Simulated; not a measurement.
# (KBr)1(NaI)2 [001] superlattice, started as rocksalt type: phonons and vibrational spectra

Aim: the vibrations of (KBr)1(NaI)2 [001] superlattice, started as rocksalt type, their spectra, and whether the structure is stable.

Method: DFT PBEsol, scalar-relativistic, plane waves, PAW.

The structure was built from a prototype and need not be the compound's stable phase.

### 1. The structure

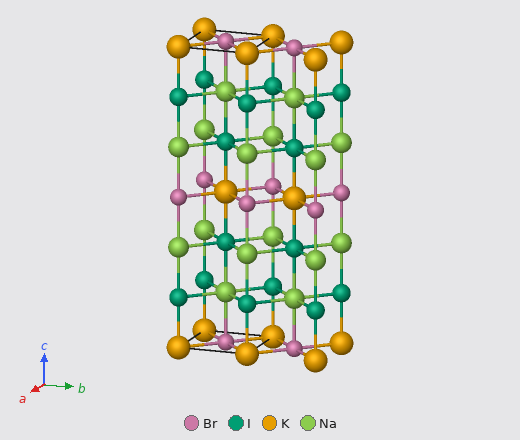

The starting structure, seen slightly off an axis (bromine pink, iodine teal, potassium orange, sodium green). 1×2×1 cells are drawn. This picture shows the conventional cell, with its axes. Some periodic images of atoms are drawn too.

Coordinates:

```cif
data_structure
_symmetry_space_group_name_H-M 'I4/mmm'
_symmetry_Int_Tables_number 139
_cell_length_a 4.6056
_cell_length_b 4.6056
_cell_length_c 19.5400
_cell_angle_alpha 90.000
_cell_angle_beta 90.000
_cell_angle_gamma 90.000
_cell_volume 414.48
loop_
_atom_site_label
_atom_site_type_symbol
_atom_site_symmetry_multiplicity
_atom_site_Wyckoff_symbol
_atom_site_fract_x
_atom_site_fract_y
_atom_site_fract_z
_atom_site_occupancy
Br1 Br 2 b 0.50000 0.50000 0.00000 1
I1 I 4 e 0.00000 0.00000 0.16667 1
K1 K 2 a 0.00000 0.00000 0.00000 1
Na1 Na 4 e 0.50000 0.50000 0.16667 1
```

### 2. Relaxation

The cell and atoms are relaxed, since residual forces and stress would shift the frequencies.

input.yaml reads:

```yaml
crystal:
  lattice:
    - [3.25667, 3.25667, 0.0]
    - [-3.25667, 3.25667, 0.0]
    - [3.25667, 0.0, 9.77]
  atoms:
    - { symbol: Br, position: [0.5, 0.5, 0.0] }
    - { symbol: I, position: [0.833333, 0.166667, 0.333333] }
    - { symbol: I, position: [0.166667, 0.833333, 0.666667] }
    - { symbol: K, position: [0.0, 0.0, 0.0] }
    - { symbol: Na, position: [0.333333, 0.666667, 0.333333] }
    - { symbol: Na, position: [0.666667, 0.333333, 0.666667] }
kpoints:
  mp_grid: { grid: [4, 4, 4] }
hamiltonian:
  xc: pbesol
scf:
  occupations: { method: gaussian, width: 0.02 }
output:
  forces: true
  stress: true
  eigenvalues: true
  write_density: true
  write_potential: true
  elf: true
  volumetric_format: npy
relax:
  adjacent_minimum: "off"
  f_tol: 0.005
  max_steps: 80
  cell: { stress_tol: 0.05 }
```

Started as:

```
dft run input.yaml --threads 4 --pin off --max-ram 14336MiB --backend cpu --events-out ev --progress --plain --runs-dir out
```

Numbers of over 12 decimals in the logs are rounded to 6 here.

The log of the run:

```text
Warning: the atoms were moved onto the symmetric positions of the space group found under crystal.symmetry.tolerance 1.0e-5 (fractional; no operation is sought that the atoms, as they stand in a round, miss by more than twice it, and no atom is moved by as much as it), and the run uses the moved positions. Before a round's move an operation carried an atom to 6.51e-6 Å from where it should land, the largest such dist [...]
Engine: dft, aarch64-unknown-linux-gnu
Pseudopotentials: kind: paw
Pseudopotential: Br, paw, valence charge 7, recommended cutoff 420 eV (normal), Br.paw
Pseudopotential: I, paw, valence charge 17, recommended cutoff 420 eV (normal), I.paw
Pseudopotential: K, paw, valence charge 9, recommended cutoff 420 eV (normal), K.paw
Pseudopotential: Na, paw, valence charge 9, recommended cutoff 420 eV (normal), Na.paw
Functional definition: PBEsol
  exchange = pbesol_x
  correlation = pbesol_c
Crystal: 6 atoms, lattice volume = 207.239 Å³
Basis set: ecut = 420 eV, 4057 PW (Γ), exchange–correlation on 64×64×144 points (8 copies of the dense FFT grid, shifted against one another)
Bands: 41, of which v1, the nominal top of the filled ones, is band 34 counted from 1 (33 counted from 0)
Symmetry: 16 space group operations
Space group: I4/mmm (ITA 139), of the structure as read, at distance tolerance 5.9e-5 Å
k-points: 13 of 64
Non-local potential: Br, projectors of the file, l = 0: 2, l = 1: 2, l = 2: 2
Non-local potential: I, projectors of the file, l = 0: 2, l = 1: 2, l = 2: 2, l = 3: 2
Non-local potential: K, projectors of the file, l = 0: 3, l = 1: 2, l = 2: 2
Non-local potential: Na, projectors of the file, l = 0: 3, l = 1: 2, l = 2: 1
PAW form: soft (Blöchl's): semilocal exchange-correlation on the pseudo side does not see the compensation charge
PAW frozen core: Br, regenerated for the run's functional, and the local potential with it (the file was generated under x = pbe(κ = 0.804, μ = 0.219515), c = pbe(β = 0.066725))
PAW frozen core: I, regenerated for the run's functional, and the local potential with it (the file was generated under x = pbe(κ = 0.804, μ = 0.219515), c = pbe(β = 0.066725))
PAW frozen core: K, regenerated for the run's functional, and the local potential with it (the file was generated under x = pbe(κ = 0.804, μ = 0.219515), c = pbe(β = 0.066725))
PAW frozen core: Na, regenerated for the run's functional, and the local potential with it (the file was generated under x = pbe(κ = 0.804, μ = 0.219515), c = pbe(β = 0.066725))
PAW one-centre angular grid: Br, 110 points (default); XC on 64 Gauss nodes
PAW one-centre angular grid: I, 590 points (default); XC on 64 Gauss nodes
PAW one-centre angular grid: K, 110 points (default); XC on 64 Gauss nodes
PAW one-centre angular grid: Na, 110 points (default); XC on 64 Gauss nodes
Initial density: superposition of atomic densities (neutral atoms: chi_scale 0, normalization atom), corrected by the library's trained network
Initial wavefunctions: pseudopotential atomic-orbital guess
Functional: x = pbesol(κ = 0.804, μ = 0.123457), c = pbesol(β = 0.046)
SCF iter   1: F=—  HF=-22077.222663 eV  |F-HF|=—  |Δ(HF+E_count)|=         —  Δρ=2.03e-3  dr2=6.76e-3  ethr=1.77e-3  ⟨swp⟩=10.5  Hψ=2502  notcnv=0
preconditioner: auto → Resta (q_TF=auto, 2.266 Å⁻¹)  ε∞=2.5  [insulator: Δε(μ)=3.647 eV  Ē_g=11.484 eV  σ=0.020 eV  W_gap=1.00  n_scr=42 (ndim 8)  ℏωp=14.1 eV  f_vac=0.072  D(μ)=0.00/eV (n_scr^D=0)  ε∞_Penn≈2.5]
SCF iter   2: F=—  HF=-22077.217456 eV  |F-HF|=—  |Δ(HF+E_count)|=   5.21e-3  Δρ=1.08e-3  dr2=2.75e-3  ethr=9.94e-6  ⟨swp⟩=2.6  Hψ=1159  notcnv=0  defer=27
SCF iter   3: F=—  HF=-22077.217421 eV  |F-HF|=—  |Δ(HF+E_count)|=   3.49e-5  Δρ=4.05e-4  dr2=4.71e-4  ethr=4.05e-6  ⟨swp⟩=2.2  Hψ=991  notcnv=0  defer=27
SCF iter   4: F=—  HF=-22077.217200 eV  |F-HF|=—  |Δ(HF+E_count)|=   2.21e-4  Δρ=1.32e-4  dr2=3.59e-5  ethr=6.93e-7  ⟨swp⟩=2.0  Hψ=922  notcnv=0  defer=27
SCF iter   5: F=—  HF=-22077.217353 eV  |F-HF|=—  |Δ(HF+E_count)|=   1.53e-4  Δρ=3.88e-5  dr2=5.36e-6  ethr=5.28e-8  ⟨swp⟩=2.0  Hψ=922  notcnv=0  defer=27
SCF iter   6: F=—  HF=-22077.217353 eV  |F-HF|=—  |Δ(HF+E_count)|=   3.58e-7  Δρ=1.10e-5  dr2=5.56e-7  ethr=7.89e-9  ⟨swp⟩=2.0  Hψ=922  notcnv=0  defer=27
SCF iter   7: F=-22077.217353 eV  HF=-22077.217353 eV  |F-HF|=6.57e-9  |Δ(HF+E_count)|=   1.28e-7  Δρ=2.43e-6  dr2=1.71e-8  ethr=1.47e-10  ⟨swp⟩=17.3  Hψ=4398  notcnv=0
SCF 1 converged in 7 iterations: F = -22077.217353 eV  dr2 = 1.71e-8
  Residual-converged pass: ⟨swp⟩=1.0  Hψ=585  notcnv=0  max |occ|·‖R‖ = 7.1e-9 eV (tolerance 1.0e-8 eV)  dr2=1.71e-8  dr2_onsite=1.27e-9  max |Δocc| = 0.0e0
  greatest PAW one-centre occupation: 0.999 electrons in one spin orbital (limit 2), on the Na atom at site 5 (counted from 0), in its partial waves of l = 0
relax step   1: F+E_penalty+E_count = -22077.21735287 eV  Δ(F+E_penalty+E_count) = +0.000e0 eV  max|allowed force component| = 3.371e-1 eV/Å  Δτ_max = 0.0000 Å  P = -0.219 GPa  Ω = 207.239 Å³  (7 SCF iters, dr2 threshold 1.00e-7 eV, accepted)
Crystal: 6 atoms, lattice volume = 205.684 Å³
Basis set: ecut = 420 eV, 4041 PW (Γ), exchange–correlation on 64×64×144 points (8 copies of the dense FFT grid, shifted against one another)
Initial density: handed on by an earlier stage of this run
Initial wavefunctions: those handed on with the density
iter 1 solved again at ethr=1.78e-4 eV; its pass at ethr=3.10e-3 eV (dr2=1.21e-1 eV) is discarded
SCF iter   1: F=—  HF=-22077.311504 eV  |F-HF|=—  |Δ(HF+E_count)|=         —  Δρ=6.53e-3  dr2=1.30e-1  ethr=1.78e-4  ⟨swp⟩=2.4  Hψ=2859  notcnv=0
preconditioner: auto → Resta (q_TF=auto, 2.269 Å⁻¹)  ε∞=2.5  [insulator: Δε(μ)=3.536 eV  Ē_g=11.552 eV  σ=0.020 eV  W_gap=1.00  n_scr=42 (ndim 8)  ℏωp=14.2 eV  f_vac=0.062  D(μ)=0.00/eV (n_scr^D=0)  ε∞_Penn≈2.5]
SCF iter   2: F=—  HF=-22077.274332 eV  |F-HF|=—  |Δ(HF+E_count)|=   3.72e-2  Δρ=3.01e-3  dr2=9.18e-3  ethr=1.78e-4  ⟨swp⟩=4.8  Hψ=1251  notcnv=0
SCF iter   3: F=—  HF=-22077.271202 eV  |F-HF|=—  |Δ(HF+E_count)|=   3.13e-3  Δρ=9.97e-4  dr2=1.03e-3  ethr=1.35e-5  ⟨swp⟩=3.0  Hψ=1108  notcnv=0
SCF iter   4: F=—  HF=-22077.270906 eV  |F-HF|=—  |Δ(HF+E_count)|=   2.96e-4  Δρ=8.56e-5  dr2=2.79e-5  ethr=1.52e-6  ⟨swp⟩=2.0  Hψ=785  notcnv=0
SCF iter   5: F=—  HF=-22077.270986 eV  |F-HF|=—  |Δ(HF+E_count)|=   8.02e-5  Δρ=2.60e-5  dr2=1.49e-6  ethr=4.10e-8  ⟨swp⟩=2.0  Hψ=754  notcnv=0
SCF iter   6: F=-22077.270987 eV  HF=-22077.270987 eV  |F-HF|=4.95e-10  |Δ(HF+E_count)|=   8.07e-7  Δρ=5.09e-6  dr2=5.42e-8  ethr=8.82e-10  ⟨swp⟩=14.5  Hψ=4839  notcnv=0
SCF 2 converged in 6 iterations: F = -22077.270987 eV  dr2 = 5.42e-8
  Residual-converged pass: ⟨swp⟩=1.1  Hψ=586  notcnv=0  max |occ|·‖R‖ = 7.1e-9 eV (tolerance 1.0e-8 eV)  dr2=5.42e-8  dr2_onsite=2.09e-8  max |Δocc| = 0.0e0
relax step   2: F+E_penalty+E_count = -22077.27098725 eV  Δ(F+E_penalty+E_count) = -5.363e-2 eV  max|allowed force component| = 4.960e-2 eV/Å  Δτ_max = 0.1262 Å  P = -0.243 GPa  Ω = 205.684 Å³  energy of the carried Pulay correction = +1.083e-4 eV  (6 SCF iters, dr2 threshold 6.00e-7 eV, accepted)
Crystal: 6 atoms, lattice volume = 203.785 Å³
Basis set: ecut = 420 eV, 4033 PW (Γ), exchange–correlation on 64×64×144 points (8 copies of the dense FFT grid, shifted against one another)
iter 1 solved again at ethr=7.34e-6 eV; its pass at ethr=3.10e-3 eV (dr2=4.99e-3 eV) is discarded
SCF iter   1: F=—  HF=-22077.277005 eV  |F-HF|=—  |Δ(HF+E_count)|=         —  Δρ=1.53e-3  dr2=5.78e-3  ethr=7.34e-6  ⟨swp⟩=2.7  Hψ=2744  notcnv=0
preconditioner: auto → Resta (q_TF=auto, 2.272 Å⁻¹)  ε∞=2.5  [insulator: Δε(μ)=3.574 eV  Ē_g=11.580 eV  σ=0.020 eV  W_gap=1.00  n_scr=42 (ndim 8)  ℏωp=14.2 eV  f_vac=0.061  D(μ)=0.00/eV (n_scr^D=0)  ε∞_Penn≈2.5]
SCF iter   2: F=—  HF=-22077.275173 eV  |F-HF|=—  |Δ(HF+E_count)|=   1.83e-3  Δρ=7.41e-4  dr2=8.77e-4  ethr=7.34e-6  ⟨swp⟩=3.0  Hψ=862  notcnv=0
SCF iter   3: F=—  HF=-22077.274799 eV  |F-HF|=—  |Δ(HF+E_count)|=   3.74e-4  Δρ=1.46e-4  dr2=4.34e-5  ethr=1.29e-6  ⟨swp⟩=2.0  Hψ=775  notcnv=0
SCF iter   4: F=—  HF=-22077.274895 eV  |F-HF|=—  |Δ(HF+E_count)|=   9.61e-5  Δρ=2.82e-5  dr2=2.92e-6  ethr=6.39e-8  ⟨swp⟩=2.2  Hψ=850  notcnv=0
SCF iter   5: F=—  HF=-22077.274895 eV  |F-HF|=—  |Δ(HF+E_count)|=   1.15e-7  Δρ=8.91e-6  dr2=1.70e-7  ethr=4.29e-9  ⟨swp⟩=2.2  Hψ=917  notcnv=0
SCF iter   6: F=-22077.274895 eV  HF=-22077.274895 eV  |F-HF|=3.62e-9  |Δ(HF+E_count)|=   7.59e-8  Δρ=2.39e-6  dr2=8.90e-9  ethr=2.32e-10  ⟨swp⟩=11.9  Hψ=3994  notcnv=0
SCF 3 converged in 6 iterations: F = -22077.274895 eV  dr2 = 8.90e-9
relax step   3: F+E_penalty+E_count = -22077.27489528 eV  Δ(F+E_penalty+E_count) = -3.908e-3 eV  max|allowed force component| = 3.255e-2 eV/Å  Δτ_max = 0.0210 Å  P = -0.119 GPa  Ω = 203.785 Å³  energy of the carried Pulay correction = +2.417e-4 eV  (6 SCF iters, dr2 threshold 1.58e-7 eV, accepted)
[...]
relax step   4: F+E_penalty+E_count = -22077.27697814 eV  Δ(F+E_penalty+E_count) = -2.083e-3 eV  max|allowed force component| = 2.625e-3 eV/Å  Δτ_max = 0.0327 Å  P = +0.023 GPa  Ω = 201.713 Å³  energy of the carried Pulay correction = +3.886e-4 eV  (6 SCF iters, dr2 threshold 6.62e-8 eV, accepted)
Initial wavefunctions: pseudopotential atomic-orbital guess (no wavefunctions were taken with the density)
iter 1 solved again at ethr=7.09e-7 eV; its pass at ethr=3.10e-3 eV (dr2=4.82e-4 eV) is discarded
SCF iter   1: F=—  HF=-22077.276443 eV  |F-HF|=—  |Δ(HF+E_count)|=         —  Δρ=1.66e-5  dr2=9.98e-8  ethr=7.09e-7  ⟨swp⟩=3.7  Hψ=3973  notcnv=0
eigensolver tolerance schedule: the retry pair's looser diagonalisation over-reported the residual by 4827.74 of it (diagonalisation noise at an unbounded share of the residual, at the tolerance the schedule requests for it); recorded, not acted on — ethr = c·dr2/N_el stays at c = 1.0e-1
preconditioner: auto → Resta (q_TF=auto, 2.276 Å⁻¹)  ε∞=2.5  [insulator: Δε(μ)=3.603 eV  Ē_g=11.608 eV  σ=0.020 eV  W_gap=1.00  n_scr=42 (ndim 8)  ℏωp=14.3 eV  f_vac=0.058  D(μ)=0.00/eV (n_scr^D=0)  ε∞_Penn≈2.5]
SCF iter   2: F=—  HF=-22077.276578 eV  |F-HF|=—  |Δ(HF+E_count)|=   1.36e-4  Δρ=7.81e-6  dr2=2.36e-8  ethr=1.47e-10  ⟨swp⟩=3.3  Hψ=1293  notcnv=0
SCF iter   3: F=—  HF=-22077.276578 eV  |F-HF|=—  |Δ(HF+E_count)|=   4.65e-8  Δρ=1.65e-6  dr2=1.92e-9  ethr=3.47e-11  ⟨swp⟩=2.1  Hψ=950  notcnv=0
SCF iter   4: F=—  HF=-22077.276578 eV  |F-HF|=—  |Δ(HF+E_count)|=   2.58e-9  Δρ=3.44e-7  dr2=2.20e-10  ethr=2.82e-12  ⟨swp⟩=2.1  Hψ=798  notcnv=0
SCF iter   5: F=-22077.276578 eV  HF=-22077.276578 eV  |F-HF|=4.00e-11  |Δ(HF+E_count)|=  2.40e-10  Δρ=9.98e-8  dr2=3.42e-11  ethr=1.00e-12  ⟨swp⟩=8.8  Hψ=2923  notcnv=0
SCF 5 converged in 5 iterations: F = -22077.276578 eV  dr2 = 3.42e-11
relax step   5: F+E_penalty+E_count = -22077.27657842 eV  Δ(F+E_penalty+E_count) = +3.997e-4 eV  max|allowed force component| = 2.618e-3 eV/Å  Δτ_max = 0.0000 Å  P = +0.024 GPa  Ω = 201.713 Å³  stress off target by 3.03e-2 GPa  SCF on the basis re-selected at this cell (its energy is not comparable with the rows above)  (5 SCF iters)
basis re-selected at this cell: Δ(F+E_penalty+E_count) = +3.997e-4 eV, ΔP = +0.001 GPa vs the last step (what re-selecting the basis moved, of the pressure what is left beyond the Pulay correction that the steps carried, after the strain that the cell walked since its last selection, with what the two solves' SCF thresholds leave and, on support functions, any second-order correction that the steps lacked; it is no m [...]
SCF converged after 5 iterations
Free energy (F): -22077.276578 eV
Harris-Foulkes:  -22077.276578 eV  (|F-HF|=4.00e-11)
Internal energy: -22077.276578 eV  (E = F + TS)
E sigma→0 (E₀):  -22077.276578 eV
Fermi energy:    4.454982 eV
--- Per-component energies (eV) ---
  E_band       = -1357.131482
  E_kinetic    = 1008.894290
  E_local      = -8022.197882  (includes V_loc(G=0)·N_el)
  E_nonlocal   = 139.418799
  E_hartree    = 3548.968302
  E_xc         = -727.094416
  E_vxc        = -624.945873  (∫ρ·V_xc dr)
  E_paw        = -12946.411947  (= ΣΔE_a)
  E_vpaw       = -956.237202  (= ΣTr[D̂ρ^β])
  E_aug_tail   = -0.000010  (compensation charges beyond the density's cutoff)
  E_ewald      = -5079.987541
  E_core_change = 1.133827  (= ΣΔE_core)
  E_smearing   = -0.000000  (= −TS)
  E_closure    = 0.000000  (closes the sum)
  Σ components = -22077.276578   (vs F -22077.276578, Δ=0.00e0)
--- Forces (eV/Å), atoms counted from 1 ---
  atom   1  Br    -0.00000000    -0.00000000     0.00000000
  atom   2  I      0.00000000     0.00000000    -0.00261752
  atom   3  I      0.00000000     0.00000000     0.00261752
  atom   4  K      0.00000000     0.00000000     0.00000000
  atom   5  Na     0.00000000     0.00000000    -0.00137132
  atom   6  Na     0.00000000     0.00000000     0.00137132
  max |Σ_I F_I| component: 1.14e-29 eV/Å
--- Stress (GPa, compression-positive) ---
        0.030341      -0.000000       0.000000
        0.000000       0.030341       0.000000
        0.000000       0.000000       0.011280
  P = ⅓ Tr σ = 0.0240 GPa (0.240 kbar)
--- Band table (eV; the first three rows and the last of 13) ---
  k-point 0: bands = [... 30 lower, 2.1070, 2.5445, 2.6534, 2.6534, 6.2565, 7.7727, 8.1277, 8.5196, ... 3 higher]
  k-point 1: bands = [... 30 lower, 2.1442, 2.3354, 2.6285, 2.6285, 6.5613, 7.6263, 8.0119, 8.3514, ... 3 higher]
  k-point 2: bands = [... 30 lower, 2.1823, 2.1823, 2.6005, 2.6005, 7.1950, 7.2253, 7.9413, 7.9548, ... 3 higher]
  k-point 12: bands = [... 30 lower, 1.8150, 1.8150, 1.9000, 2.0589, 7.5272, 7.9269, 8.1460, 8.1460, ... 3 higher]
--- Relaxed structure (4 steps of the walk, 4 accepted, 1 SCFs on fresh bases) ---
  F+E_penalty+E_count = -22077.27657842 eV   max|allowed force component| = 2.618e-3 eV/Å   (the final SCF, on the basis selected at the relaxed cell)
  cell:  # Å, volume = 201.7127 Å³
    - [3.220796, 3.220796, 0.0]
    - [-3.220796, 3.220796, 0.0]
    - [3.220796, 0, 9.722475]
  atoms:
    - { symbol: Br, position: [0.500000, 0.500000, -6.51039175562773e-19] }
    - { symbol: I, position: [0.826935, 0.173065, 0.346131] }
    - { symbol: I, position: [0.173065, 0.826935, 0.653869] }
    - { symbol: K, position: [3.255195877813874e-19, -3.255195877813867e-19, -6.51039175562773e-19] }
    - { symbol: Na, position: [0.339343, 0.660657, 0.321313] }
    - { symbol: Na, position: [0.660657, 0.339343, 0.678687] }
```

Elapsed: 10 s, on 4 threads of Arm Neoverse V2, shared host; peak memory 0.6 GiB; 37 s of CPU time.

The steps of the relaxation:

| step | energy less that of the first step (eV) | largest force component (eV/Å) | pressure (GPa) | volume (Å³) |
| --- | --- | --- | --- | --- |
| 1 | 0.0000 | 0.3372 | -0.22 | 207.24 |
| 2 | -0.0536 | 0.0496 | -0.24 | 205.68 |
| 3 | -0.0575 | 0.0326 | -0.12 | 203.79 |
| 4 | -0.0596 | 0.0026 | 0.02 | 201.71 |
| 5* | -0.0592 | 0.0026 | 0.02 | 201.71 |

Relaxation steps marked * repeat the geometry before them on a plane-wave basis chosen anew for their cell, so energy and pressure can jump there.

Forces are held to the 16 operations that the run works with; a distortion that breaks them can't arise in this run.

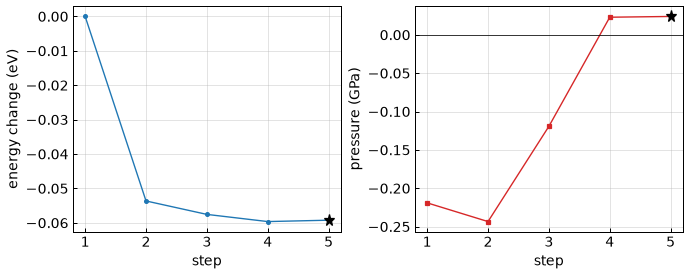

Energy and pressure along the relaxation. Stars mark steps on a basis chosen anew.

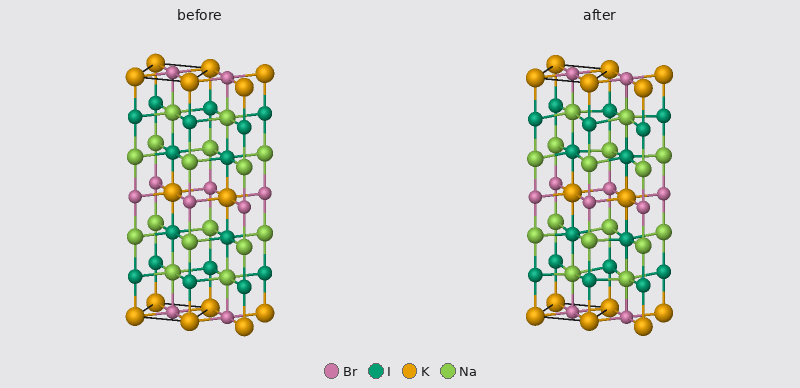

The structure before and after the relaxation, drawn at the same scale.

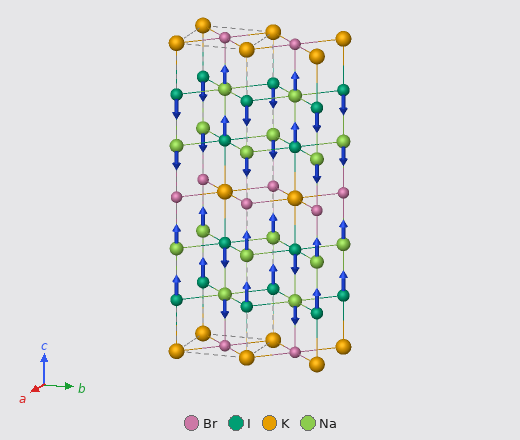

Displacements in the relaxation, exaggerated, measured against the changing cell; the longest in the cell stands for 0.12 Å. 1×2×1 conventional cells are drawn. Some periodic images of atoms are drawn too.

| conventional cell, symmetrised | before | after | change |
| --- | --- | --- | --- |
| a (Å) | 4.606 | 4.555 | -1.1 % |
| b (Å) | 4.606 | 4.555 | -1.1 % |
| c (Å) | 19.540 | 19.445 | -0.5 % |
| volume (Å³/atom) | 34.54 | 33.62 | -2.7 % |

The atoms that moved most (Å, as changes of fractional coordinates times the final cell):

| atom | dx | dy | dz | length |
| --- | --- | --- | --- | --- |
| I2 | 0.000 | 0.000 | 0.124 | 0.124 |
| I3 | 0.000 | 0.000 | -0.124 | 0.124 |
| Na5 | 0.000 | 0.000 | -0.117 | 0.117 |
| Na6 | 0.000 | 0.000 | 0.117 | 0.117 |

Final coordinates:

```xyz
6
Lattice="3.2208 3.2208 0.0000 -3.2208 3.2208 0.0000 3.2208 0.0000 9.7225" Properties=species:S:1:pos:R:3 pbc="T T T"
Br    0.0000    3.2208    0.0000
I     3.2208    3.2208    3.3652
I     0.0000    3.2208    6.3572
K     0.0000    0.0000    0.0000
Na    0.0000    3.2208    3.1240
Na    3.2208    3.2208    6.5985
```

A gap read on the k-mesh alone can miss the band edges.

Numbers from this step:

```yaml
pressure: 0.02399 GPa
gap_on_the_k_mesh: 3.603 eV
volume_per_atom: 33.62 Å³
direct_gap_on_mesh: 3.603 eV
```

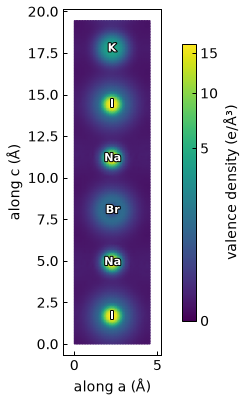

Valence density in the ac plane of the conventional cell at fractional y = 0.000, with atoms of Br and I and K and Na within 0.2 Å of it. It is the smooth field of the valence electrons, not physical close to the nuclei. The map starts off the cell's origin, so that atoms lie inside it. The colour scale is stretched toward low values.

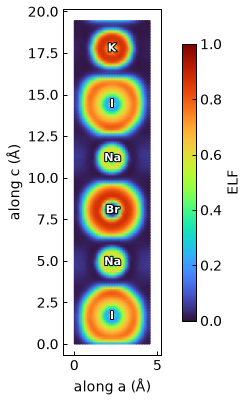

ELF in the ac plane of the conventional cell at fractional y = 0.000, with atoms of Br and I and K and Na within 0.2 Å of it. It is the smooth field of the valence electrons, not physical close to the nuclei. The map starts off the cell's origin, so that atoms lie inside it.

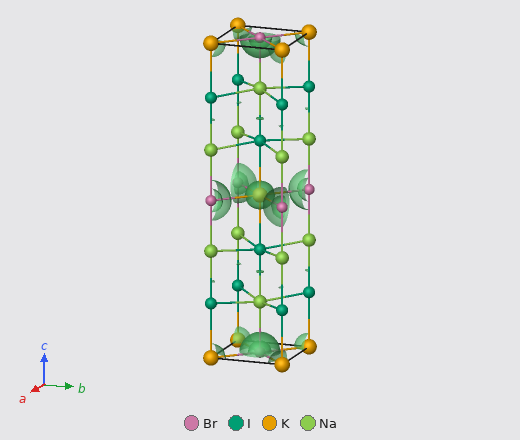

Surface of ELF = 0.8.

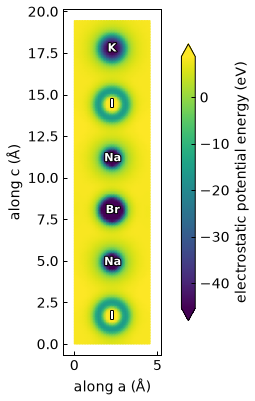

Electrostatic potential energy in the ac plane of the conventional cell at fractional y = 0.000, with atoms of Br and I and K and Na within 0.2 Å of it. With pseudopotentials it is smooth inside the atoms' cores, unlike the true potential. The map starts off the cell's origin, so that atoms lie inside it.

In this step the volume went from 34.54 to 33.62 Å³/atom.

(Continued in part 2 of 3.)

[Logs are printed without paths, hosts, clocks, repeated set-up lines and the standing remarks that a program may print on its own settings, such as how far it seeks lower states.]

[Hosts, paths, dates, database ids (printed as entryN), source tags and the programs' standing remarks are cut or masked in the printed files.]
